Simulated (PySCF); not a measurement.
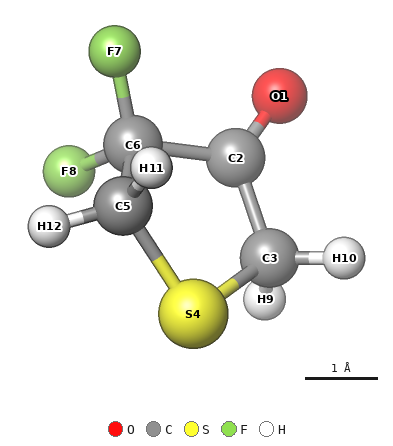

Fig. 1: The structure (ball-and-stick view, seen at an oblique angle; atoms are numbered from 1 in the order of the input). Bond lengths as drawn: C–C 1.50 to 1.55 Å, C–F 1.35 to 1.36 Å, C–H 1.09 Å, C–O 1.19 Å and C–S 1.82 to 1.83 Å.

## Run report: C$_{4}$H$_{4}$F$_{2}$OS, NMR shielding calculation

System: C$_{4}$H$_{4}$F$_{2}$OS, SMILES O=C1CSCC1(F)F.
Method: GIAO HCTH407/pcSseg-1 NMR shielding, non-relativistic, gas phase (PySCF 2.14.0).

The geometry comes from this level: GFN2-xTB. It belongs to a series of runs on one base structure; here: HCTH407/pcSseg-1; damp 0.2. Figures and captions count atoms from 1; the log counts them from 0 in places.

### The input
```
{"job": {"kind": "nmr", "xc": "HCTH407", "basis": "pcSseg-1", "pop": true, "scf": {"damp": 0.2}}, "charge": 0, "multiplicity": 1}
O      1.057228     1.535613     1.335939
C      0.676403     0.719921     0.554195
C      1.466725    -0.447829     0.041532
S      0.331603    -1.647536    -0.727692
C     -1.177190    -0.719970    -0.282357
C     -0.745709     0.715738    -0.073525
F     -1.621812     1.394952     0.701955
F     -0.692753     1.391251    -1.257493
H      2.175404    -0.100071    -0.714137
H      2.027537    -0.918645     0.849881
H     -1.601576    -1.115456     0.641491
H     -1.894662    -0.808654    -1.095818
```

The first line tells a small driver script what to run in PySCF; the rest is the geometry in Å.

Machine: 1 CPU thread, shared host.

Command:
```bash
OMP_NUM_THREADS=1 python <driver script> task.json out
```

### Log
```
damping 0.20 in the first 6 cycles
final grid: 112488 points
cycle   1  E = -827.5925805076  dE =  1.221e+00  |g| = 1.137e+00  |ddm| = 3.356e+00
cycle   2  E = -826.9376460434  dE =  6.549e-01  |g| = 2.143e+00  |ddm| = 2.617e+00
cycle   3  E = -826.1607906738  dE =  7.769e-01  |g| = 3.004e+00  |ddm| = 3.527e+00
cycle   4  E = -819.3066322549  dE =  6.854e+00  |g| = 5.549e+00  |ddm| = 1.142e+01
cycle   5  E = -791.2210807149  dE =  2.809e+01  |g| = 1.110e+01  |ddm| = 2.387e+01
cycle   6  E = -703.4649623711  dE =  8.776e+01  |g| = 1.538e+01  |ddm| = 2.904e+01
cycle   7  E = -487.7467317435  dE =  2.157e+02  |g| = 2.540e+01  |ddm| = 2.924e+01
cycle   8  E = -774.6662980154  dE = -2.869e+02  |g| = 1.111e+01  |ddm| = 2.586e+01
cycle   9  E = -790.3095642361  dE = -1.564e+01  |g| = 8.212e+00  |ddm| = 3.634e+01
cycle  10  E = -773.7890505195  dE =  1.652e+01  |g| = 1.308e+01  |ddm| = 4.166e+01
cycle  11  E = -813.2593678172  dE = -3.947e+01  |g| = 7.404e+00  |ddm| = 2.933e+01
cycle  12  E = -823.2751487506  dE = -1.002e+01  |g| = 4.164e+00  |ddm| = 8.877e+00
cycle  13  E = -820.0247861081  dE =  3.250e+00  |g| = 4.976e+00  |ddm| = 6.446e+00
cycle  14  E = -827.2234402559  dE = -7.199e+00  |g| = 1.632e+00  |ddm| = 5.301e+00
cycle  15  E = -825.8225010164  dE =  1.401e+00  |g| = 2.689e+00  |ddm| = 4.032e+00
cycle  16  E = -827.7263598427  dE = -1.904e+00  |g| = 6.254e-01  |ddm| = 3.431e+00
cycle  17  E = -827.7738133070  dE = -4.745e-02  |g| = 4.736e-01  |ddm| = 1.108e+00
cycle  18  E = -827.8130897462  dE = -3.928e-02  |g| = 1.879e-01  |ddm| = 6.207e-01
cycle  19  E = -827.8209923702  dE = -7.903e-03  |g| = 6.310e-02  |ddm| = 2.061e-01
cycle  20  E = -827.8218201729  dE = -8.278e-04  |g| = 1.775e-02  |ddm| = 6.907e-02
cycle  21  E = -827.8218772405  dE = -5.707e-05  |g| = 6.950e-03  |ddm| = 2.337e-02
cycle  22  E = -827.8218884901  dE = -1.125e-05  |g| = 1.733e-03  |ddm| = 8.113e-03
cycle  23  E = -827.8218890506  dE = -5.605e-07  |g| = 6.183e-04  |ddm| = 1.792e-03
cycle  24  E = -827.8218891150  dE = -6.445e-08  |g| = 1.632e-04  |ddm| = 5.457e-04
cycle  25  E = -827.8218891155  dE = -4.570e-10  |g| = 1.439e-04  |ddm| = 2.094e-04
cycle  26  E = -827.8218891201  dE = -4.617e-09  |g| = 1.134e-05  |ddm| = 1.353e-04
cycle  27  E = -827.8218891201  dE =  2.728e-12  |g| = 1.134e-05  |ddm| = 2.145e-05
converged SCF energy = -827.8218891201

GIAO shielding tensors (ppm)
atom      isotropic    diamagn.    paramagn.     s11        s22        s33       span
  0 O     -303.533     396.280    -699.813   -881.813   -385.476    356.689   1238.502
  1 C      -14.780     250.109    -264.889    -92.841    -15.993     64.492    157.333
  2 C      148.892     254.225    -105.333    138.895    144.140    163.640     24.745
  3 S      573.713    1055.581    -481.868    439.523    473.291    808.325    368.802
  4 C      146.649     251.931    -105.282    132.670    144.269    163.009     30.338
  5 C       61.568     244.410    -182.841     36.263     60.335     88.107     51.843
  6 F      298.732     471.339    -172.607    187.119    329.653    379.424    192.306
  7 F      274.476     473.434    -198.958    203.317    281.614    338.495    135.178
  8 H       27.956      28.719      -0.763     23.317     26.269     34.284     10.967
  9 H       28.296      28.865      -0.568     22.966     27.161     34.762     11.795
 10 H       28.290      29.746      -1.456     22.498     27.858     34.514     12.016
 11 H       28.471      28.770      -0.298     24.840     26.645     33.928      9.088
```

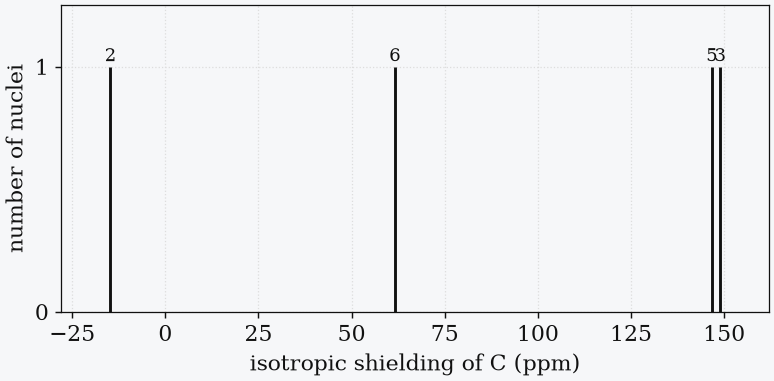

Fig. 2: Isotropic shieldings of the carbon nuclei in this fixed geometry, labelled by atom number; shielding grows to the right, so chemical shift grows to the left. The least shielded is C2 (−14.8 ppm), the most shielded C3 (148.9 ppm).

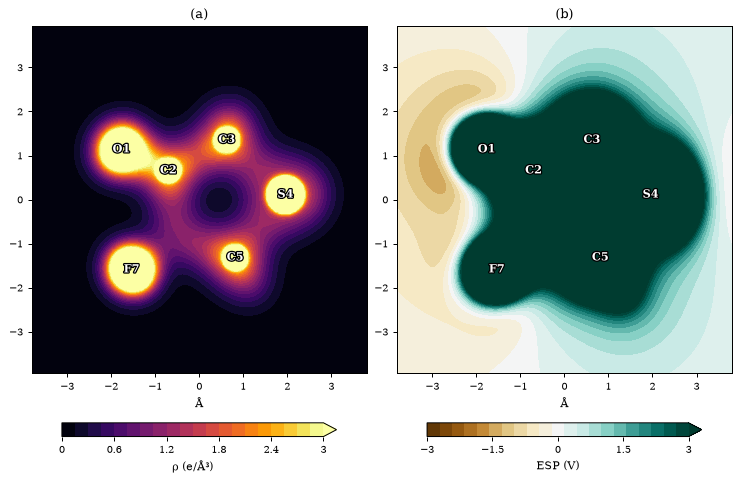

Fig. 3: (a) electron density; (b) molecular electrostatic potential on the plane of atoms C3, S4 and C5. The section cuts through O, C, S and F sites. C–O (1.19 Å): ρ is about 3.4 e/Å³ halfway. C–C (1.50 Å): ρ at the midpoint is about 1.7 e/Å³. C–S (1.82 Å): ρ is about 1.2 e/Å³ halfway.

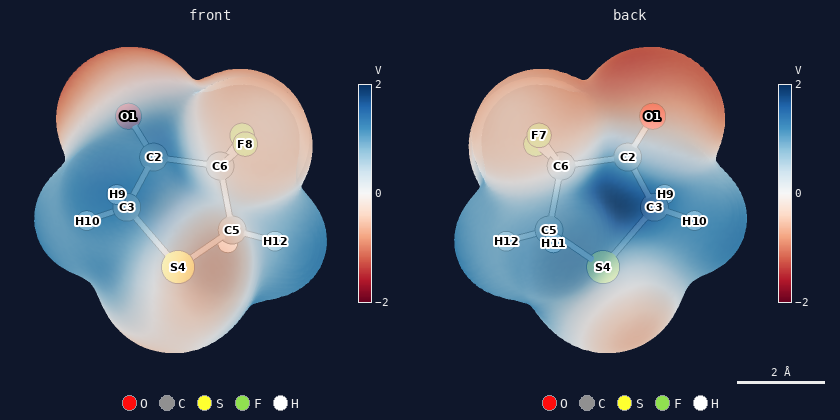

Fig. 4: The electrostatic potential painted on the density surface at 0.002 e/bohr³, seen at a tilt and from behind; red is negative and blue positive. A positive charge is drawn to the negative regions and a negative charge to the positive ones.

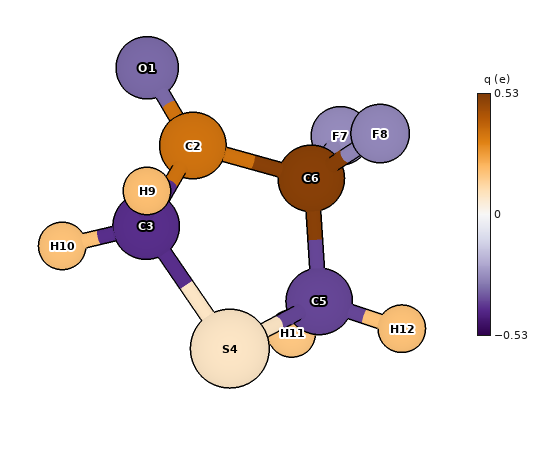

Fig. 5: IAO charges, as the colour of each atom (ball-and-stick view, seen at a tilt; atoms are numbered from 1 in the order of the input). By element: O −0.33, C −0.41 to +0.51, S +0.08, F −0.28 to −0.27 and H +0.17 to +0.19 e.

### Summary

```tsv
quantity	value
outcome	converged
total energy	−827.821889 hartree
HOMO	−6.01 eV
LUMO	−3.02 eV
dipole moment	2.04 D
isotropic shielding, O	−303.5 ppm
isotropic shielding, C	−14.8 to 148.9 ppm
isotropic shielding, S	573.7 ppm
isotropic shielding, F	274.5 to 298.7 ppm
isotropic shielding, H	28.0 to 28.5 ppm
wall time	41 s
peak memory	0.63 GiB
```

### Notes

Settings chosen away from the usual ones: HCTH407/pcSseg-1; damp 0.2.

Hardware used: one thread of Arm Neoverse V2. The machine was shared with other jobs.
